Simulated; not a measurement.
# Band structure of puckered SnSe monolayer in an electric field

Puckered SnSe monolayer, with a = 4.504 Å and b = 4.267 Å in the plane. Computed with PBE (a plane-wave cutoff of 420 eV and 10 × 10 × 1 k-points). The field stands at right angles to the layer. Each panel has its zero at its own valence-band top.

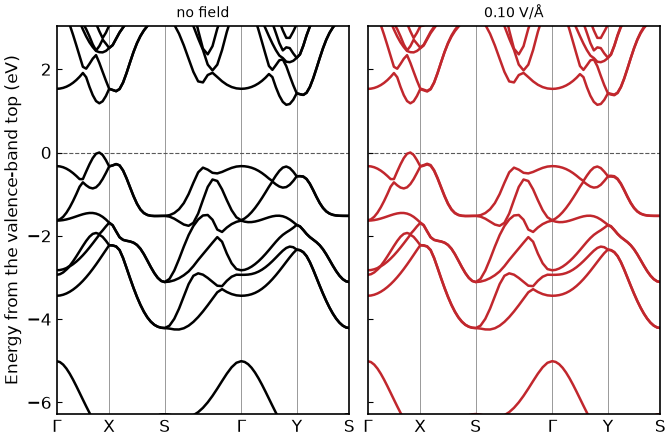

| field | gap on the path (eV) | smallest vertical gap (eV) | valence top | conduction bottom |
| --- | --- | --- | --- | --- |
| no field | 1.15 | 1.18 | between X and Γ (about 19 % of the way from X) | between Y and Γ (about 19 % of the way from Y) |
| 0.10 V/Å | 1.15 | 1.18 | between X and Γ (about 19 % of the way from X) | between Y and Γ (about 19 % of the way from Y) |

The gap on this path changes by less than 0.01 eV. PBE as a rule gives too small a gap, so the measured one is probably larger. Spin–orbit coupling is left out.

Measured cost of the runs behind these results (PBE-D3(BJ), SnSe, 4 atoms, k-mesh 10×10×1, cutoff 420 eV), all on 4 threads of Arm Neoverse V2, shared host:

| run | wall time |
| --- | --- |
| SCF, bands and DOS | 31 s |
| SCF and bands (altered settings) | 22 s |
